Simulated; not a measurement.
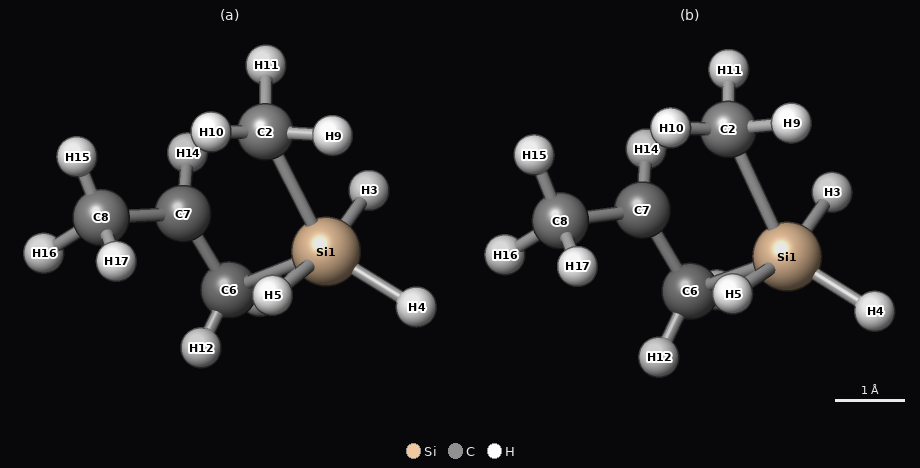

The structure of C$_{4}$H$_{12}$Si before (left) and after (right) a saddle-point search, at one scale.

A ball-and-stick model, seen from a free direction.

The calculation used an electronic-structure code, RKS PBE0-D4/def2-SVP.

Input
```yaml
crystal:
  periodic: [false, false, false]
  atoms:
    - {symbol: Si, position_ang: [-0.303175, -0.923441, 1.193133]}
    - {symbol: C, position_ang: [0.652759, 0.922321, 1.156482]}
    - {symbol: H, position_ang: [1.049757, -1.470591, 1.373812]}
    - {symbol: H, position_ang: [-0.936743, -1.859289, 2.265695]}
    - {symbol: H, position_ang: [-1.559217, -0.046100, 1.020004]}
    - {symbol: C, position_ang: [-0.270626, -1.338787, -0.760166]}
    - {symbol: C, position_ang: [0.312777, -0.090055, -0.862525]}
    - {symbol: C, position_ang: [-0.395504, 1.150828, -1.380873]}
    - {symbol: H, position_ang: [0.476782, 0.710254, 2.214606]}
    - {symbol: H, position_ang: [0.193570, 1.788949, 0.836054]}
    - {symbol: H, position_ang: [1.926563, 0.824735, 0.901084]}
    - {symbol: H, position_ang: [-1.193917, -1.342037, -1.099926]}
    - {symbol: H, position_ang: [0.258489, -2.323001, -0.935182]}
    - {symbol: H, position_ang: [1.443793, -0.164399, -1.008662]}
    - {symbol: H, position_ang: [0.167067, 1.954845, -1.380933]}
    - {symbol: H, position_ang: [-0.580973, 0.866800, -2.526800]}
    - {symbol: H, position_ang: [-1.310766, 1.231832, -0.918488]}
basis:
  gaussian: {orbitals: def2-SVP}
hamiltonian: {xc: pbe0, dispersion: d4}
saddle:
  f_tol: 0.05
  max_steps: 40
  mode_guess:
    - [-0.1870, -0.3388, 0.0258]
    - [0.0551, 0.0521, -0.3683]
    - [-0.0898, 0.1194, 0.1616]
    - [-0.1380, -0.2738, -0.0013]
    - [0.1317, -0.0029, 0.1954]
    - [-0.0155, 0.0130, 0.2010]
    - [0.0691, 0.1934, 0.3946]
    - [0.0166, 0.0171, 0.0368]
    - [-0.0925, -0.1907, -0.3661]
    - [0.0608, 0.1174, -0.1023]
    - [0.0921, 0.1145, -0.0868]
    - [0.0593, 0.0593, -0.0229]
    - [0.0040, 0.0818, -0.0455]
    - [0.0000, 0.0185, -0.0272]
    - [-0.0242, 0.0457, -0.0271]
    - [0.0605, -0.0689, 0.0471]
    - [-0.0023, 0.0428, -0.0147]
```

Run as
```bash
dft run in.yaml --threads 8 --pin off --events-out ev --progress --plain --max-ram 19148MiB
```

> What changed between the two?

The atom that moves furthest after the best rigid fit is H9 (0.18 Å). Largest moves by element: H 0.18 Å, C 0.11 Å, Si 0.08 Å. Among the contacts that change: C2–H11 1.303 → 1.098 Å, C6–H12 0.984 → 1.096 Å, C8–H16 1.195 → 1.104 Å, C2–H10 1.032 → 1.097 Å. Among the angles between lasting bonds that change: Si1–C2–H9 74.7° → 84.6°, C7–C6–H13 125.3° → 116.6°, H9–C2–H10 113.1° → 105.7°. The energy falls by 1.840 eV in 10 geometry steps. The largest force component goes from 7 to 0.0037 eV/Å.

The run behind this (17 atoms in its input) took 2.1 min on 8 threads of Arm Neoverse V1. The host was shared, so the time is rough. The program was a development build.
